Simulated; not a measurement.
## Scatterers in a linear Mg chain

Aim: how strongly do single defects scatter electrons in this chain?

Main program and level: unnamed code; DFT PBE, plane waves, PAW; relaxation of a chain's period, in the first sound run; inputs show where later runs differ.

### 1. The structure

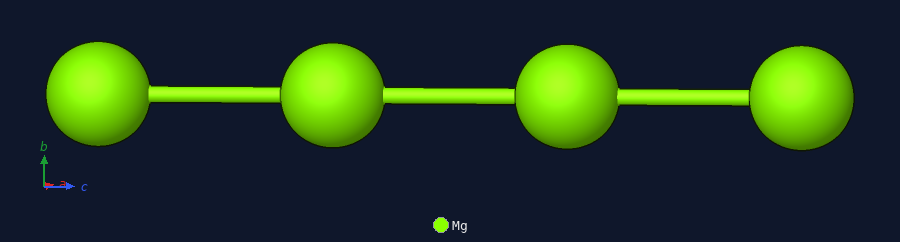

Start, viewed from the side, with the c axis across the page; magnesium green. 1×1×3 cells are drawn. Some periodic images of atoms are drawn too.

The cell holds 1 atom: 1 Mg. Its edges and angles: a = 7.500 Å, b = 7.500 Å, c = 2.623 Å, α = 90.0°, β = 90.0°, γ = 90.0°. Vacuum lies along a and b. The structure's axis is c.

As a file:

```cif
data_structure
_symmetry_space_group_name_H-M 'P 1'
_symmetry_Int_Tables_number 1
_cell_length_a 7.5000
_cell_length_b 7.5000
_cell_length_c 2.6226
_cell_angle_alpha 90.000
_cell_angle_beta 90.000
_cell_angle_gamma 90.000
_cell_volume 147.52
loop_
_atom_site_label
_atom_site_type_symbol
_atom_site_fract_x
_atom_site_fract_y
_atom_site_fract_z
_atom_site_occupancy
Mg1 Mg 0.50000 0.50000 0.00000 1
```

### 2. Relaxing the period

Band widths follow the bond lengths, so the chain is relaxed first. The atoms and the third cell vector are free; the box across stays fixed as vacuum. Moments are seeded so that a magnetic state can form if it lies lower. A Fermi-Dirac smearing is set since the result may be a metal. The pressure printed is a third of the stress's trace over the whole box, vacuum included; only the stress along the axis is relaxed.

input.yaml reads:

```yaml
crystal:
  lattice:
    - [7.5, 0.0, 0.0]
    - [0.0, 7.5, 0.0]
    - [0.0, 0.0, 2.6226]
  atoms:
    - { symbol: Mg, position: [0.5, 0.5, 0.0], spin: 0.5 }
magnetization:
  spin_polarized: true
kpoints:
  mp_grid: { grid: [1, 1, 31] }
scf:
  occupations: { method: fermi_dirac, width: 0.05 }
hamiltonian:
  xc: pbe
relax:
  cell: { fix: [a, b, alpha, beta, gamma] }
  max_steps: 60
```

Started as:

```sh
$ dft run input.yaml --threads 4 --pin off --max-ram 8192MiB --backend cpu --events-out ev --progress --plain --runs-dir out
```

Numbers of over 12 decimals in the logs are rounded to 6 here.

The program printed:

```text
Engine: dft, x86_64-unknown-linux-gnu
Pseudopotentials: kind: paw
Pseudopotential: Mg, paw, valence charge 10, recommended cutoff 420 eV (normal), Mg.paw
Functional definition: PBE
  parameter kappa = 0.804
  parameter beta = 0.066725
  exchange = pbe_x(kappa = kappa, mu = beta*pi^2/3)
  correlation = pbe_c(beta = beta)
Crystal: 1 atoms, lattice volume = 147.521 Å³
Basis set: ecut = 420 eV, 2913 PW (Γ), exchange–correlation on 108×108×36 points (8 copies of the dense FFT grid, shifted against one another)
Bands: 10, of which v1, the nominal top of the filled ones, is band 5 counted from 1 (4 counted from 0)
Symmetry: 16 space group operations
Space group: P4/mmm (ITA 123), of the structure as read, at distance tolerance 5.3e-5 Å
Magnetic group: BNS 123.339 (UNI 999), of the structure as read, at distance tolerance 5.3e-5 Å
k-points: 16 of 31
Non-local potential: Mg, projectors of the file, l = 0: 3, l = 1: 2, l = 2: 1
PAW form: soft (Blöchl's): semilocal exchange-correlation on the pseudo side does not see the compensation charge
PAW one-centre angular grid: Mg, 110 points (default); XC on 64 Gauss nodes
Initial density: superposition of atomic densities (neutral atoms: chi_scale 0, normalization atom)
Starting moments: Σ|m| = 0.5 μB on 1 of 1 site
Initial wavefunctions: pseudopotential atomic-orbital guess
Functional: x = pbe(κ = 0.804, μ = 0.219515), c = pbe(β = 0.066725)
iter 1 solved again at ethr=3.06e-3 eV; its pass at ethr=3.10e-3 eV (dr2=3.06e-1 eV) is discarded
SCF iter   1: F=—  HF=-1922.291165 eV  |F-HF|=—  |Δ(HF+E_count)|=         —  Δρ=2.02e-2 (↑2.02e-2 ↓1.99e-2)  dr2=3.18e-1  dr2_m=5.05e-1  M=0.099 μB ∫|m|=0.100 μB  β_m=0.30  ethr=3.06e-3  ⟨swp⟩=1.0  Hψ=2850  notcnv=0
preconditioner: auto → none  [insulator: Δε(μ)=0.123 eV  Ē_g=5.987 eV  σ=0.050 eV  W_gap=0.53  n_scr=12 (ndim 8)  ℏωp=4.3 eV  f_vac=0.593  D(μ)=1.40/eV (n_scr^D=8)  ε∞_Penn≈1.5]
SCF iter   2: F=—  HF=-1922.296303 eV  |F-HF|=—  |Δ(HF+E_count)|=   5.14e-3  Δρ=1.43e-2 (↑1.43e-2 ↓1.38e-2)  dr2=9.57e-2  dr2_m=2.53e-1  M=0.105 μB ∫|m|=0.105 μB  β_m=0.30  ethr=3.06e-3  ⟨swp⟩=1.7  Hψ=385  notcnv=0
SCF iter   3: F=—  HF=-1922.308030 eV  |F-HF|=—  |Δ(HF+E_count)|=   1.17e-2  Δρ=9.91e-3 (↑9.91e-3 ↓9.46e-3)  dr2=3.07e-3  dr2_m=1.26e-1  M=0.118 μB ∫|m|=0.118 μB  β_m=0.30  ethr=9.57e-4  ⟨swp⟩=2.1  Hψ=513  notcnv=0
SCF iter   4: F=—  HF=-1922.320111 eV  |F-HF|=—  |Δ(HF+E_count)|=   1.21e-2  Δρ=6.95e-3 (↑6.76e-3 ↓6.95e-3)  dr2=3.43e-4  dr2_m=6.35e-2  M=0.114 μB ∫|m|=0.114 μB  β_m=0.30  ethr=3.07e-5  ⟨swp⟩=2.5  Hψ=512  notcnv=0
SCF iter   5: F=—  HF=-1922.325971 eV  |F-HF|=—  |Δ(HF+E_count)|=   5.86e-3  Δρ=4.90e-3 (↑4.79e-3 ↓4.90e-3)  dr2=1.61e-5  dr2_m=3.18e-2  M=0.117 μB ∫|m|=0.117 μB  β_m=0.30  ethr=3.43e-6  ⟨swp⟩=2.0  Hψ=440  notcnv=0
SCF iter   6: F=—  HF=-1922.328968 eV  |F-HF|=—  |Δ(HF+E_count)|=   3.00e-3  Δρ=3.44e-3 (↑3.44e-3 ↓3.43e-3)  dr2=5.86e-7  dr2_m=1.59e-2  M=0.119 μB ∫|m|=0.119 μB  β_m=0.30  ethr=1.61e-7  ⟨swp⟩=2.0  Hψ=489  notcnv=0
Mixer restart at iter 6: flushing history
spin-set hold released at iteration 6 (site moments contracting): the magnetisation degrees of freedom join the quasi-Newton model from the next iteration; the mixer history was flushed
SCF iter   7: F=—  HF=-1922.330501 eV  |F-HF|=—  |Δ(HF+E_count)|=   1.53e-3  Δρ=2.43e-3 (↑2.43e-3 ↓2.43e-3)  dr2=4.38e-7  dr2_m=7.99e-3  M=0.122 μB ∫|m|=0.122 μB  β_m=0.65  ethr=5.86e-9  ⟨swp⟩=3.0  Hψ=538  notcnv=0
SCF iter   8: F=—  HF=-1922.332197 eV  |F-HF|=—  |Δ(HF+E_count)|=   1.70e-3  Δρ=5.87e-5 (↑5.87e-5 ↓5.07e-5)  dr2=8.68e-7  dr2_m=4.00e-6  M=0.132 μB ∫|m|=0.132 μB  β_m=0.82  ethr=4.38e-9  ⟨swp⟩=4.9  Hψ=720  notcnv=0
SCF iter   9: F=—  HF=-1922.332222 eV  |F-HF|=—  |Δ(HF+E_count)|=   2.48e-5  Δρ=3.75e-5 (↑3.75e-5 ↓3.28e-5)  dr2=4.17e-7  dr2_m=1.64e-6  M=0.136 μB ∫|m|=0.136 μB  β_m=0.91  ethr=4.38e-9  ⟨swp⟩=3.4  Hψ=530  notcnv=0
SCF iter  10: F=—  HF=-1922.332250 eV  |F-HF|=—  |Δ(HF+E_count)|=   2.78e-5  Δρ=1.63e-5 (↑1.63e-5 ↓1.58e-5)  dr2=2.70e-7  dr2_m=3.25e-7  M=0.141 μB ∫|m|=0.141 μB  β_m=0.96  ethr=4.17e-9  ⟨swp⟩=3.8  Hψ=547  notcnv=0
SCF iter  11: F=—  HF=-1922.332256 eV  |F-HF|=—  |Δ(HF+E_count)|=   6.05e-6  Δρ=5.49e-6 (↑5.49e-6 ↓2.49e-6)  dr2=6.02e-8  dr2_m=1.85e-8  M=0.145 μB ∫|m|=0.145 μB  β_m=0.88  ethr=1.00e-9  ⟨swp⟩=3.0  Hψ=1214  notcnv=0
SCF iter  12: F=—  HF=-1922.332256 eV  |F-HF|=—  |Δ(HF+E_count)|=   5.52e-8  Δρ=2.99e-6 (↑1.99e-6 ↓2.99e-6)  dr2=6.86e-9  dr2_m=8.04e-9  M=0.145 μB ∫|m|=0.145 μB  β_m=0.94  ethr=6.02e-10  ⟨swp⟩=4.5  Hψ=840  notcnv=0
SCF iter  13: F=—  HF=-1922.332256 eV  |F-HF|=—  |Δ(HF+E_count)|=   5.41e-8  Δρ=1.14e-6 (↑8.51e-7 ↓1.14e-6)  dr2=8.62e-10  dr2_m=1.28e-9  M=0.145 μB ∫|m|=0.145 μB  β_m=0.87  ethr=6.86e-11  ⟨swp⟩=3.8  Hψ=742  notcnv=0
SCF iter  14: F=—  HF=-1922.332256 eV  |F-HF|=—  |Δ(HF+E_count)|=   1.29e-8  Δρ=2.31e-7 (↑2.29e-7 ↓2.31e-7)  dr2=3.36e-13  dr2_m=7.13e-11  M=0.145 μB ∫|m|=0.145 μB  β_m=0.93  ethr=8.62e-12  ⟨swp⟩=3.4  Hψ=670  notcnv=0
SCF iter  15: F=-1922.332256 eV  HF=-1922.332256 eV  |F-HF|=3.87e-12  |Δ(HF+E_count)|=   1.18e-9  Δρ=3.21e-8 (↑2.63e-8 ↓3.21e-8)  dr2=5.00e-13  dr2_m=1.10e-12  M=0.145 μB ∫|m|=0.145 μB  ethr=1.00e-12  ⟨swp⟩=2.8  Hψ=642  notcnv=0
SCF 1 converged in 15 iterations: F = -1922.332256 eV  dr2 = 5.00e-13
  greatest PAW one-centre occupation: 1.000 electrons in one spin orbital (limit 2), on the Mg atom at site 0 (counted from 0), in its partial waves of l = 0
relax step   1: F+E_penalty+E_count = -1922.33225633 eV  Δ(F+E_penalty+E_count) = +0.000e0 eV  max|allowed force component| = 0.000e0 eV/Å  Δτ_max = 0.0000 Å  P = +1.254 GPa  Ω = 147.521 Å³  fix = [a, b, alpha, beta, gamma]  reactions: a -0.127, b -0.127 GPa  (15 SCF iters, dr2 threshold 1.00e-7 eV, accepted)
Crystal: 1 atoms, lattice volume = 154.713 Å³
Basis set: ecut = 420 eV, 3089 PW (Γ), exchange–correlation on 108×108×36 points (8 copies of the dense FFT grid, shifted against one another)
Initial density: handed on by an earlier stage of this run
Starting moments: Σ|m| = 0.5 μB on 1 of 1 site; this step starts from the density that it was given
Initial wavefunctions: those handed on with the density
iter 1 solved again at ethr=1.24e-6 eV; its pass at ethr=3.10e-3 eV (dr2=1.24e-4 eV) is discarded
SCF iter   1: F=—  HF=-1922.475390 eV  |F-HF|=—  |Δ(HF+E_count)|=         —  Δρ=8.98e-4 (↑8.98e-4 ↓7.70e-4)  dr2=1.17e-4  dr2_m=9.63e-4  M=0.105 μB ∫|m|=0.106 μB  β_m=0.30  ethr=1.24e-6  ⟨swp⟩=2.0  Hψ=2736  notcnv=0
[...]
relax step   4: F+E_penalty+E_count = -1922.60947206 eV  Δ(F+E_penalty+E_count) = -4.145e-2 eV  max|allowed force component| = 0.000e0 eV/Å  Δτ_max = 0.0000 Å  P = -0.019 GPa  Ω = 169.281 Å³  energy of the carried Pulay correction = -4.738e-5 eV  fix = [a, b, alpha, beta, gamma]  reactions: a -0.245, b -0.245 GPa  (8 SCF iters, dr2 threshold 1.00e-7 eV, accepted)
[...]
relax step   5: F+E_penalty+E_count = -1922.61496544 eV  Δ(F+E_penalty+E_count) = -5.493e-3 eV  max|allowed force component| = 0.000e0 eV/Å  Δτ_max = 0.0000 Å  P = -0.142 GPa  Ω = 172.858 Å³  energy of the carried Pulay correction = -5.425e-5 eV  fix = [a, b, alpha, beta, gamma]  reactions: a -0.249, b -0.249 GPa  (8 SCF iters, dr2 threshold 1.00e-7 eV, accepted)
[...]
relax step   6: F+E_penalty+E_count = -1922.61514824 eV  Δ(F+E_penalty+E_count) = -1.828e-4 eV  max|allowed force component| = 0.000e0 eV/Å  Δτ_max = 0.0000 Å  P = -0.164 GPa  Ω = 173.618 Å³  energy of the carried Pulay correction = -5.568e-5 eV  fix = [a, b, alpha, beta, gamma]  reactions: a -0.249, b -0.249 GPa  (6 SCF iters, dr2 threshold 1.31e-8 eV, accepted)
[...]
relax step   7: F+E_penalty+E_count = -1922.61692573 eV  Δ(F+E_penalty+E_count) = -1.777e-3 eV  max|allowed force component| = 0.000e0 eV/Å  Δτ_max = 0.0000 Å  P = -0.145 GPa  Ω = 173.618 Å³  fix = [a, b, alpha, beta, gamma]  reactions: a -0.244, b -0.244 GPa  stress off target by 5.34e-2 GPa on what of the cell is left free  SCF on the basis re-selected at this cell (its energy is not comparable with the rows above)  (10 SCF iters)
[...]
relax step   8: F+E_penalty+E_count = -1922.61703614 eV  Δ(F+E_penalty+E_count) = -1.104e-4 eV  max|allowed force component| = 0.000e0 eV/Å  Δτ_max = 0.0000 Å  P = -0.160 GPa  Ω = 174.194 Å³  energy of the carried Pulay correction = -1.149e-6 eV  fix = [a, b, alpha, beta, gamma]  reactions: a -0.245, b -0.245 GPa  (6 SCF iters, dr2 threshold 7.12e-9 eV, accepted)
iter 1 solved again at ethr=6.17e-7 eV; its pass at ethr=3.10e-3 eV (dr2=6.17e-5 eV) is discarded
SCF iter   1: F=—  HF=-1922.616942 eV  |F-HF|=—  |Δ(HF+E_count)|=         —  Δρ=4.38e-6 (↑4.37e-6 ↓4.38e-6)  dr2=3.60e-8  dr2_m=3.37e-12  M=-0.000 μB ∫|m|=0.000 μB  β_m=0.30  ethr=6.17e-7  ⟨swp⟩=2.9  Hψ=3116  notcnv=0
eigensolver tolerance schedule: the retry pair's looser diagonalisation over-reported the residual by 1715.69 of it (diagonalisation noise at 0.52 of the residual, at the tolerance the schedule requests for it); recorded, not acted on — ethr = c·dr2/N_el stays at c = 1.0e-1
preconditioner: auto → none  [insulator: Δε(μ)=0.572 eV  Ē_g=5.112 eV  σ=0.050 eV  W_gap=0.99  n_scr=12 (ndim 8)  ℏωp=4.0 eV  f_vac=0.614  D(μ)=0.03/eV (n_scr^D=0)  ε∞_Penn≈1.6]
SCF iter   2: F=—  HF=-1922.616981 eV  |F-HF|=—  |Δ(HF+E_count)|=   3.93e-5  Δρ=3.03e-6 (↑3.03e-6 ↓3.03e-6)  dr2=3.68e-9  dr2_m=2.43e-12  M=-0.000 μB ∫|m|=0.000 μB  β_m=0.35  ethr=3.60e-10  ⟨swp⟩=3.5  Hψ=526  notcnv=0
SCF iter   3: F=—  HF=-1922.617009 eV  |F-HF|=—  |Δ(HF+E_count)|=   2.81e-5  Δρ=1.69e-6 (↑1.69e-6 ↓1.69e-6)  dr2=3.12e-9  dr2_m=1.41e-12  M=-0.000 μB ∫|m|=0.000 μB  β_m=0.68  ethr=3.68e-11  ⟨swp⟩=3.6  Hψ=438  notcnv=0
SCF iter   4: F=—  HF=-1922.617032 eV  |F-HF|=—  |Δ(HF+E_count)|=   2.29e-5  Δρ=6.11e-7 (↑6.11e-7 ↓6.03e-7)  dr2=3.33e-9  dr2_m=5.86e-13  M=-0.000 μB ∫|m|=0.000 μB  β_m=0.84  ethr=3.12e-11  ⟨swp⟩=3.6  Hψ=440  notcnv=0
SCF iter   5: F=—  HF=-1922.617037 eV  |F-HF|=—  |Δ(HF+E_count)|=   4.51e-6  Δρ=1.62e-7 (↑1.62e-7 ↓1.53e-7)  dr2=7.13e-10  dr2_m=1.68e-13  M=-0.000 μB ∫|m|=0.000 μB  β_m=0.84  ethr=3.12e-11  ⟨swp⟩=3.0  Hψ=402  notcnv=0
SCF iter   6: F=—  HF=-1922.617037 eV  |F-HF|=—  |Δ(HF+E_count)|=   3.68e-7  Δρ=6.68e-8 (↑6.68e-8 ↓6.28e-8)  dr2=9.49e-11  dr2_m=4.46e-14  M=-0.000 μB ∫|m|=0.000 μB  β_m=0.83  ethr=7.13e-12  ⟨swp⟩=3.0  Hψ=404  notcnv=0
SCF iter   7: F=-1922.617037 eV  HF=-1922.617037 eV  |F-HF|=1.52e-10  |Δ(HF+E_count)|=   4.09e-9  Δρ=2.14e-8 (↑2.14e-8 ↓1.97e-8)  dr2=4.79e-12  dr2_m=1.21e-14  M=-0.000 μB ∫|m|=0.000 μB  ethr=1.00e-12  ⟨swp⟩=4.0  Hψ=1200  notcnv=0
the starting moments were not kept: the SCF closed with an absolute magnetisation of 3.4e-7 μB, where they sum to 0.5 μB in size (1 site). That is at most 0.1 of that sum. Measured as dr2_m measures the in/out step, that magnetisation stands 1.0e-14 eV from none, at or under the dr2_threshold of 1.0e-11 eV: it is no larger than a step whose dr2_m would equal this threshold.
SCF 9 converged in 7 iterations: F = -1922.617037 eV  dr2 = 4.79e-12
relax step   9: F+E_penalty+E_count = -1922.61703700 eV  Δ(F+E_penalty+E_count) = -8.592e-7 eV  max|allowed force component| = 0.000e0 eV/Å  Δτ_max = 0.0000 Å  P = -0.160 GPa  Ω = 174.194 Å³  fix = [a, b, alpha, beta, gamma]  reactions: a -0.245, b -0.245 GPa  stress off target by 9.02e-3 GPa on what of the cell is left free  SCF on the basis re-selected at this cell (its energy is not comparable with the rows above)  (7 SCF iters)
basis re-selected at this cell: Δ(F+E_penalty+E_count) = -8.592e-7 eV, ΔP = -0.000 GPa vs the last step (what re-selecting the basis moved, of the pressure what is left beyond the Pulay correction that the steps carried, after the strain that the cell walked since its last selection, with what the two solves' SCF thresholds leave and, on support functions, any second-order correction that the steps lacked; it is no measure of the basis error at this ecutwfc). This SCF's stress stands 9.02e-3 GPa from its target on what of the cell is left free (relax.cell.stress_tol is 5.00e-2 GPa) and its largest allowed force component is 0.00e0 eV/Å (relax.f_tol is 1.00e-2 eV/Å): [rest of the remark cut]
SCF converged after 7 iterations
Magnetization: -0.0000 μB (5.0000 up, 5.0000 down)
Absolute magnetization: 0.0000 μB (∫|ρ↑−ρ↓|, with the PAW one-centre terms)
Spin contamination: 0.0000 ħ² per cell (⟨S²⟩ above its minimum at these occupations)
Per-site moments (μB) at R_I (Å): [(8.927175950632317e-9, 1.277426)]
Free energy (F): -1922.617037 eV
Harris-Foulkes:  -1922.617037 eV  (|F-HF|=1.52e-10)
Internal energy: -1922.616504 eV  (E = F + TS)
E sigma→0 (E₀):  -1922.616770 eV
Entropy (-TS):   -0.000533 eV (-0.533 meV/atom)
Fermi energy:    -1.097045 eV
--- Per-component energies (eV) ---
  E_band       = -434.437063
  E_kinetic    = 72.902792
  E_local      = -2500.907165  (includes V_loc(G=0)·N_el)
  E_nonlocal   = 96.771176
  E_hartree    = 980.405956
  E_xc         = -26.440075
  E_vxc        = -33.985806  (∫ρ·V_xc dr)
  E_paw        = -293.360710  (= ΣΔE_a)
  E_vpaw       = -30.029906  (= ΣTr[D̂ρ^β])
  E_aug_tail   = -0.000003  (compensation charges beyond the density's cutoff)
  E_ewald      = -251.988475
  E_smearing   = -0.000533  (= −TS)
  E_closure    = -0.000000  (closes the sum)
  Σ components = -1922.617037   (vs F -1922.617037, Δ=0.00e0)
--- Forces (eV/Å), atoms counted from 1 ---
  atom   1  Mg     0.00000000    -0.00000000     0.00000000
  max |Σ_I F_I| component: 1.26e-29 eV/Å
--- Stress (GPa, compression-positive) ---
       -0.244600       0.000000       0.000000
        0.000000      -0.244600       0.000000
        0.000000       0.000000       0.009021
  P = ⅓ Tr σ = -0.1601 GPa (-1.601 kbar)
--- Relaxed structure (7 steps of the walk, 7 accepted, 2 SCFs on fresh bases) ---
  F+E_penalty+E_count = -1922.61703700 eV   max|allowed force component| = 0.000e0 eV/Å   (the final SCF, on the basis selected at the relaxed cell)
  cell:  # Å, volume = 174.1944 Å³
    - [7.5, 0.0, 0.0]
    - [0.0, 7.5, 0.0]
    - [0.0, 0.0, 3.096789]
  atoms:
    - { symbol: Mg, position: [0.5, 0.5, 0.0] }
```

The job ended after 12 s (4 threads of Intel Xeon Platinum 8488C (Sapphire Rapids), shared host; peak memory 0.44 GiB; 41 s of CPU time).

The steps of the relaxation:

```csv
step,energy less that of the first step (eV),largest force component (eV/Å),pressure (GPa),volume (Å³)
1,0.0000,0.0000,1.25,147.52
2,-0.1461,0.0000,0.74,154.71
3,-0.2358,0.0000,0.32,161.90
4,-0.2772,0.0000,-0.02,169.28
5,-0.2827,0.0000,-0.14,172.86
6,-0.2829,0.0000,-0.16,173.62
7*,-0.2847,0.0000,-0.15,173.62
8,-0.2848,0.0000,-0.16,174.19
9*,-0.2848,0.0000,-0.16,174.19
```

Relaxation steps marked * repeat the geometry before them on a plane-wave basis chosen anew for their cell, so energy and pressure can jump there.

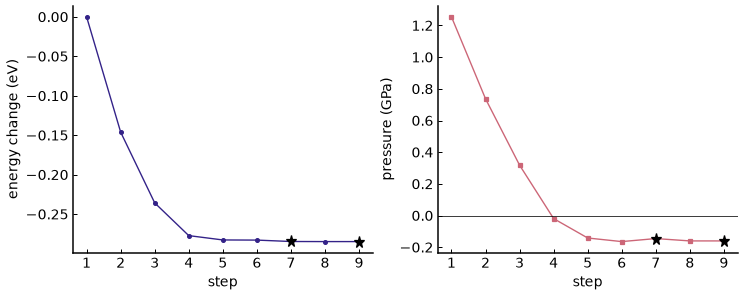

Energy and pressure along the relaxation. Stars mark steps on a basis chosen anew.

```csv
cell as run,before,after,change
c (Å),2.623,3.097,+18.1 %
```

Final coordinates:

```cif
data_structure
_symmetry_space_group_name_H-M 'P 1'
_symmetry_Int_Tables_number 1
_cell_length_a 7.5000
_cell_length_b 7.5000
_cell_length_c 3.0968
_cell_angle_alpha 90.000
_cell_angle_beta 90.000
_cell_angle_gamma 90.000
_cell_volume 174.19
loop_
_atom_site_label
_atom_site_type_symbol
_atom_site_fract_x
_atom_site_fract_y
_atom_site_fract_z
_atom_site_occupancy
Mg1 Mg 0.50000 0.50000 0.00000 1
```

This step gave:

```yaml
energy_at_zero_smearing: -1922.6168 eV
cell_length_along_the_wire: 3.097 Å
```

The cell's length comes to 3.097 Å with no moment. That is +18 % against the start, more than a small adjustment.

The cell grew by 18.1 % in its periodic edges.

[end of part 1 of 4]

[Logs are printed without paths, hosts, clocks, repeated set-up lines and the standing remarks that a program may print on its own settings, such as how far it seeks lower states.]

[Hosts, paths, dates, database ids (printed as entryN), source tags and the programs' standing remarks are cut or masked in the printed files.]
